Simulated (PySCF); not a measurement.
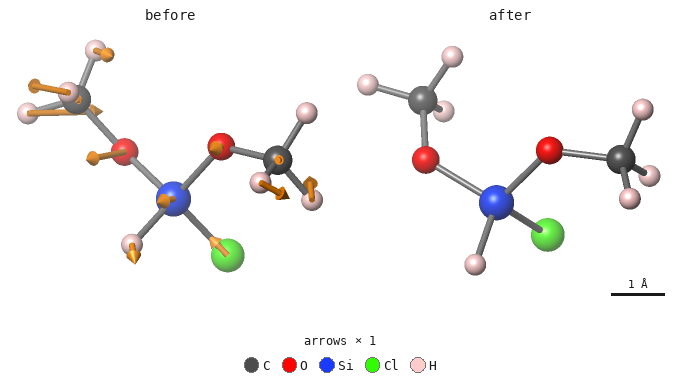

The structure of C₂H₇ClO₂Si before (left) and after (right) a relaxation, at one scale. The orange arrows give the displacements, at their true length.

Style: ball-and-stick. Shown at a tilt.

The start comes from GFN2-xTB. Its atoms were then displaced at random by about 0.01 Å.

Level of theory: PBE0-D3(BJ)/def2-SVP geometry optimisation, gas phase (PySCF). 

Q: Describe what moved and what it gained.

A: The largest move after the best rigid fit is that of an H atom, 1.58 Å. Largest moves by element: H 1.58 Å, O 1.28 Å, Si 0.56 Å, Cl 0.55 Å, C 0.17 Å. Near-neighbour distances that change, for instance: Cl–Si 1.984 → 2.073 Å, O–Si 1.613 → 1.643 Å, C–H 1.072 → 1.100 Å, C–O 1.378 → 1.402 Å. Among the angles between lasting bonds that change: Cl–Si–O 102.4° → 110.1°, O–Si–Cl 113.0° → 107.2°, Si–O–C 131.1° → 125.6°. Among other motions, groups turn about C–O by about 175°, O–Si by about 120°. Over 31 geometry steps the energy falls by 0.309 eV. The run took 5.9 min on 1 thread of Arm Neoverse N1, with other jobs on the host.
